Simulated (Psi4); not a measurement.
# Energy and gradient calculation, with input and output: C2H5AlClF

C2H5AlClF, computed with HF/def2-SVP, RHF (Psi4 1.11).

The geometry comes from this level: PBE0-D4/def2-TZVP.

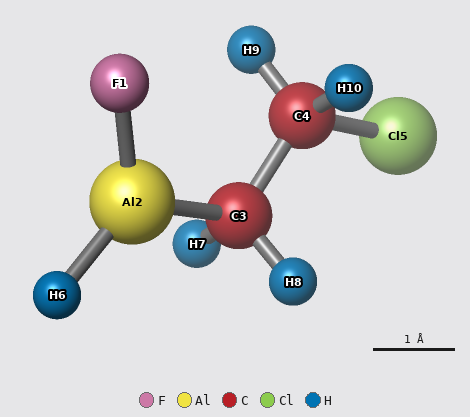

Fig. 1: The structure (ball-and-stick view, seen at a tilt; atoms are numbered from 1 in the order of the input). Sticks mark near contacts. Bond lengths as drawn: Al–C 1.95 Å, Al–F 1.65 Å, Al–H 1.58 Å, C–C 1.51 Å, C–Cl 1.80 Å and C–H 1.09 to 1.10 Å.

Input file (calc.in):
```
memory 1600 MB

molecule system {
  0 1
  F     -1.799100     1.836700     0.230400
  Al    -0.786400     0.970300     1.207400
  C      0.393100    -0.340700     0.365600
  C      0.282600    -0.443800    -1.132200
  Cl     1.401400    -1.675400    -1.821100
  H     -0.843200     1.264200     2.755500
  H      0.190800    -1.314400     0.829500
  H      1.422800    -0.095700     0.655100
  H     -0.713700    -0.742700    -1.455100
  H      0.534900     0.490400    -1.632100
  units angstrom
  symmetry c1
}

set globals {
  basis def2-SVP
  reference rhf
  scf_type df
  guess gwh
}

energy_value, wavefunction = gradient('scf', return_wfn=True)
print_variables()
```

Run on 1 thread of Intel Xeon @ 3.00GHz (Skylake/Cascade Lake), 12 GiB of memory available, shared host.

Launched with:
```bash
psi4 -n 1 calc.in calc.out
```

Output:
```
Psi4 1.11 release

gradient() will perform analytic gradient computation.

   => Loading Basis Set <=

    Name: DEF2-SVP
    Role: ORBITAL
    Keyword: BASIS

         ---------------------------------------------------------
                                   SCF
                              RHF Reference
                        1 Threads,   1525 MiB Core
         ---------------------------------------------------------

  ==> Geometry <==

    Molecular point group: c1
    Full point group: C1

    Geometry (in Angstrom), charge = 0, multiplicity = 1:

       Center              X                  Y                   Z               Mass
    ------------   -----------------  -----------------  -----------------  -----------------
         F           -1.820117493715     1.903321660065     0.546473934087    18.998403162730
         AL          -0.807417493715     1.036921660065     1.523473934087    26.981538530000
         C            0.372082506285    -0.274078339935     0.681673934087    12.000000000000
         C            0.261582506285    -0.377178339935    -0.816126065913    12.000000000000
         CL           1.380382506285    -1.608778339935    -1.505026065913    34.968852682000
         H           -0.864217493715     1.330821660065     3.071573934087     1.007825032230
         H            0.169782506285    -1.247778339935     1.145573934087     1.007825032230
         H            1.401782506285    -0.029078339935     0.971173934087     1.007825032230
         H           -0.734717493715    -0.676078339935    -1.139026065913     1.007825032230
         H            0.513882506285     0.557021660065    -1.316026065913     1.007825032230

  Running in c1 symmetry.

  Rotational constants: A =      0.33442  B =      0.03535  C =      0.03235 [cm^-1]
  Rotational constants: A =  10025.59607  B =   1059.74327  C =    969.82443 [MHz]
  Nuclear repulsion =  251.605844564933165

  Charge       = 0
  Multiplicity = 1
  Electrons    = 56
  Nalpha       = 28
  Nbeta        = 28

  ==> Algorithm <==

  SCF Algorithm Type is DF.
  DIIS enabled.
  MOM disabled.
  Fractional occupation disabled.
  Guess Type is GWH.
  Energy threshold   = 1.00e-08
  Density threshold  = 1.00e-08
  Integral threshold = 1.00e-12

  ==> Primary Basis <==

  Basis Set: DEF2-SVP
    Blend: DEF2-SVP
    Number of shells: 49
    Number of basis functions: 103
    Number of Cartesian functions: 108
    Spherical Harmonics?: true
    Max angular momentum: 2

   => Loading Basis Set <=

    Name: (DEF2-SVP AUX)
    Role: JKFIT
    Keyword: DF_BASIS_SCF

  ==> Integral Setup <==

  DFHelper Memory: AOs need 0.047 GiB; user supplied 1.118 GiB.
  SCF_SUBTYPE=INCORE selected. In-core MEM_DF algorithm will be used.
  Using in-core AOs.

  ==> MemDFJK: Density-Fitted J/K Matrices <==

    J tasked:                   Yes
    K tasked:                   Yes
    wK tasked:                   No
    Memory [MiB]:              1144
    Algorithm:                 Core
    Schwarz Cutoff:           1E-12
    Mask sparsity (%):       5.8441
    Fitting Condition:        1E-10

   => Auxiliary Basis Set <=

  Basis Set: (DEF2-SVP AUX)
    Blend: DEF2-UNIVERSAL-JKFIT
    Number of shells: 181
    Number of basis functions: 573
    Number of Cartesian functions: 681
    Spherical Harmonics?: true
    Max angular momentum: 4

  Minimum eigenvalue in the overlap matrix is 3.3702190206E-03.
  Reciprocal condition number of the overlap matrix is 5.7304317088E-04.
    Using symmetric orthogonalization.

  ==> Pre-Iterations <==

  SCF Guess: Generalized Wolfsberg-Helmholtz applied to core Hamiltonian.

   -------------------------------------------------------
    Irrep   Nso     Nmo     Nalpha   Nbeta   Ndocc  Nsocc
   -------------------------------------------------------
     A        103     103      28      28      28       0
   -------------------------------------------------------
    Total     103     103      28      28      28       0
   -------------------------------------------------------

  ==> Iterations <==

                           Total Energy        Delta E     RMS |[F,P]|

   @DF-RHF iter   1:  -865.91401058487043   -8.65914e+02   8.58783e-02 ADIIS/DIIS
   @DF-RHF iter   2:  -865.39275011496125    5.21260e-01   3.28194e-02 ADIIS/DIIS
   @DF-RHF iter   3:  -849.18639054533048    1.62064e+01   4.66258e-02 ADIIS/DIIS
   @DF-RHF iter   4:  -876.57830624025257   -2.73919e+01   1.80046e-02 ADIIS/DIIS
   @DF-RHF iter   5:  -879.08585784834429   -2.50755e+00   5.38024e-03 ADIIS/DIIS
   @DF-RHF iter   6:  -879.20839159297429   -1.22534e-01   8.03923e-04 ADIIS/DIIS
   @DF-RHF iter   7:  -879.21484883200583   -6.45724e-03   2.75092e-04 ADIIS/DIIS
   @DF-RHF iter   8:  -879.21534951439128   -5.00682e-04   1.40000e-04 ADIIS/DIIS
   @DF-RHF iter   9:  -879.21546020178027   -1.10687e-04   3.95242e-05 DIIS
   @DF-RHF iter  10:  -879.21547345331601   -1.32515e-05   8.23444e-06 DIIS
   @DF-RHF iter  11:  -879.21547436124354   -9.07928e-07   2.28514e-06 DIIS
   @DF-RHF iter  12:  -879.21547444246266   -8.12191e-08   6.03316e-07 DIIS
   @DF-RHF iter  13:  -879.21547444721568   -4.75302e-09   1.39710e-07 DIIS
   @DF-RHF iter  14:  -879.21547444750388   -2.88196e-10   2.53090e-08 DIIS
   @DF-RHF iter  15:  -879.21547444751684   -1.29603e-11   7.87426e-09 DIIS
  Energy and wave function converged.

  ==> Post-Iterations <==

    Orbital Energies [Eh]
    ---------------------

    Doubly Occupied:

       1A   -104.765563     2A    -58.479434     3A    -26.248163
       4A    -11.298657     5A    -11.229063     6A    -10.529289
       7A     -8.004250     8A     -8.000917     9A     -8.000873
      10A     -4.914494    11A     -3.233803    12A     -3.232128
      13A     -3.229520    14A     -1.513445    15A     -1.124462
      16A     -0.984542    17A     -0.830728    18A     -0.679522
      19A     -0.652844    20A     -0.630014    21A     -0.624519
      22A     -0.581271    23A     -0.561237    24A     -0.530165
      25A     -0.502800    26A     -0.440339    27A     -0.423284
      28A     -0.407852

    Virtual:

      29A      0.062108    30A      0.104048    31A      0.146164
      32A      0.186267    33A      0.222757    34A      0.229907
      35A      0.256351    36A      0.258422    37A      0.267936
      38A      0.320074    39A      0.371029    40A      0.464281
      41A      0.505209    42A      0.535261    43A      0.547551
      44A      0.600452    45A      0.624302    46A      0.635945
      47A      0.662862    48A      0.663734    49A      0.743492
      50A      0.793603    51A      0.833509    52A      0.869559
      53A      0.870788    54A      0.899227    55A      0.900281
      56A      0.914918    57A      0.919655    58A      1.019229
      59A      1.051290    60A      1.061984    61A      1.072259
      62A      1.072688    63A      1.090172    64A      1.121373
      65A      1.141828    66A      1.232879    67A      1.285505
      68A      1.295531    69A      1.533785    70A      1.538909
      71A      1.581422    72A      1.594546    73A      1.608073
      74A      1.618324    75A      1.653261    76A      1.802750
      77A      1.884310    78A      1.928500    79A      1.988381
      80A      2.019069    81A      2.059577    82A      2.095933
      83A      2.106144    84A      2.163543    85A      2.208902
      86A      2.261231    87A      2.310677    88A      2.379611
      89A      2.392288    90A      2.488854    91A      2.688830
      92A      2.743134    93A      2.832436    94A      2.845125
      95A      3.091399    96A      3.226716    97A      3.292959
      98A      3.366357    99A      3.484642   100A      3.487767
     101A      3.554200   102A      3.594246   103A      3.902110

    Final Occupation by Irrep:
              A
    DOCC [    28 ]
    NA   [    28 ]
    NB   [    28 ]

  @DF-RHF Final Energy:  -879.21547444751684

   => Energetics <=

    Nuclear Repulsion Energy =            251.6058445649331645
    One-Electron Energy =               -1718.3362781764246847
    Two-Electron Energy =                 587.5149591639745950
    Total Energy =                       -879.2154744475168400

Computation Completed

Properties will be evaluated at   0.000000,   0.000000,   0.000000 [a0]

Properties computed using the SCF density matrix

 Multipole Moments:

 ------------------------------------------------------------------------------------
     Multipole            Electronic (a.u.)      Nuclear  (a.u.)        Total (a.u.)
 ------------------------------------------------------------------------------------

 L = 1.  Multiply by 2.5417464519 to convert [e a0] to [Debye]
 Dipole X            :         -1.7252602            1.6582731           -0.0669870
 Dipole Y            :          1.5201672           -1.3454605            0.1747067
 Dipole Z            :         -1.3034242            2.0116896            0.7082654
 Magnitude           :                                                    0.7325637

 ------------------------------------------------------------------------------------

	total time  =          2 seconds =       0.03 minutes

         ------------------------------------------------------------
                                   SCF GRAD
         ------------------------------------------------------------

  ==> Geometry <==

    Molecular point group: c1
    Full point group: C1

    Geometry (in Angstrom), charge = 0, multiplicity = 1:

       Center              X                  Y                   Z               Mass
    ------------   -----------------  -----------------  -----------------  -----------------
         F           -1.820117493715     1.903321660065     0.546473934087    18.998403162730
         AL          -0.807417493715     1.036921660065     1.523473934087    26.981538530000
         C            0.372082506285    -0.274078339935     0.681673934087    12.000000000000
         C            0.261582506285    -0.377178339935    -0.816126065913    12.000000000000
         CL           1.380382506285    -1.608778339935    -1.505026065913    34.968852682000
         H           -0.864217493715     1.330821660065     3.071573934087     1.007825032230
         H            0.169782506285    -1.247778339935     1.145573934087     1.007825032230
         H            1.401782506285    -0.029078339935     0.971173934087     1.007825032230
         H           -0.734717493715    -0.676078339935    -1.139026065913     1.007825032230
         H            0.513882506285     0.557021660065    -1.316026065913     1.007825032230

  Nuclear repulsion =  251.605844564933165

  ==> Basis Set <==

  Basis Set: DEF2-SVP
    Blend: DEF2-SVP
    Number of shells: 49
    Number of basis functions: 103
    Number of Cartesian functions: 108
    Spherical Harmonics?: true
    Max angular momentum: 2

  ==> DFJKGrad: Density-Fitted SCF Gradients <==

    Gradient:                    1
    J tasked:                  Yes
    K tasked:                  Yes
    wK tasked:                  No
    Integrals threads:           1
    Memory [MiB]:             1144
    Schwarz Cutoff:          1E-12
    Fitting Condition:       1E-10

   => Auxiliary Basis Set <=

  Basis Set: (DEF2-SVP AUX)
    Blend: DEF2-UNIVERSAL-JKFIT
    Number of shells: 181
    Number of basis functions: 573
    Number of Cartesian functions: 681
    Spherical Harmonics?: true
    Max angular momentum: 4

  -Total Gradient:
     Atom            X                  Y                   Z
    ------   -----------------  -----------------  -----------------
       1        0.001609692266    -0.001347863178     0.001654258738
       2        0.000874215617    -0.001989369972    -0.006809959515
       3       -0.001352953926     0.000614876556    -0.005300149509
       4        0.002241683778    -0.001335291992     0.006483202705
       5       -0.002493963622     0.002733697195     0.001483201912
       6       -0.000116404857     0.000539243759     0.002535761868
       7       -0.000595887078    -0.000364180835     0.000927026952
       8        0.000508780765     0.000703919138     0.000772232876
       9       -0.001707263666    -0.001129783066    -0.000675467790
      10        0.001032100711     0.001574752390    -0.001070108238

	total time  =          1 seconds =       0.02 minutes

  Variable Map:
  ----------------------------------------------------------------------------
  "CURRENT ENERGY"           =>    -879.215474447517
  "CURRENT REFERENCE ENERGY" =>    -879.215474447517
  "DD SOLVATION ENERGY"      =>       0.000000000000
  "HF KINETIC ENERGY"        =>     878.667842520155
  "HF POTENTIAL ENERGY"      =>   -1757.883316967672
  "HF TOTAL ENERGY"          =>    -879.215474447517
  "HF VIRIAL RATIO"          =>       2.000623252498
  "NUCLEAR REPULSION ENERGY" =>     251.605844564933
  "ONE-ELECTRON ENERGY"      =>   -1718.336278176425
  "PCM POLARIZATION ENERGY"  =>       0.000000000000
  "PE ENERGY"                =>       0.000000000000
  "SCF ITERATION ENERGY"     =>    -879.215474447517
  "SCF ITERATIONS"           =>      15.000000000000
  "SCF TOTAL ENERGY"         =>    -879.215474447517
  "TWO-ELECTRON ENERGY"      =>     587.514959163975

  Array Variable Map:
  ----------------------------------------------------------------------------
  "CURRENT DIPOLE"           =>      -0.066987032555 ... 0.708265395017 1 by 3
  "CURRENT GRADIENT"         =>       0.001609692266 ... -0.001070108238 10 by 3
  "HF TOTAL GRADIENT"        =>       0.001609692266 ... -0.001070108238 10 by 3
  "SCF DIPOLE"               =>      -0.066987032555 ... 0.708265395017 1 by 3
  "SCF TOTAL ENERGIES"       =>    -865.914010584870 ... -879.215474447517 1 by 15
  "SCF TOTAL GRADIENT"       =>       0.001609692266 ... -0.001070108238 10 by 3

    Psi4 run time: 0:00:02.85
```

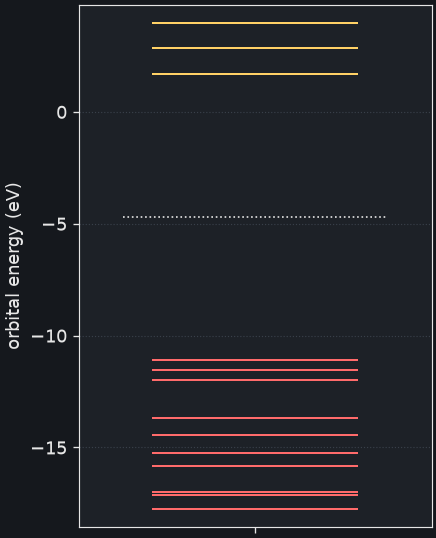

Fig. 2: Orbital energies near the frontier; the dotted line parts filled from empty levels, and levels within 0.02 eV of each other stand side by side. Highest filled −11.10 eV, lowest empty 1.69 eV, 12.79 eV apart.

Key numbers:

| quantity | value |
| --- | --- |
| outcome | converged |
| total energy | −879.215474 hartree |
| basis functions | 103 |
| largest force | 0.368 eV/Å |
| HOMO | −11.10 eV |
| LUMO | 1.69 eV |
| dipole moment | 1.86 D |
| wall time | 4.2 s |
| peak memory | 0.27 GiB |
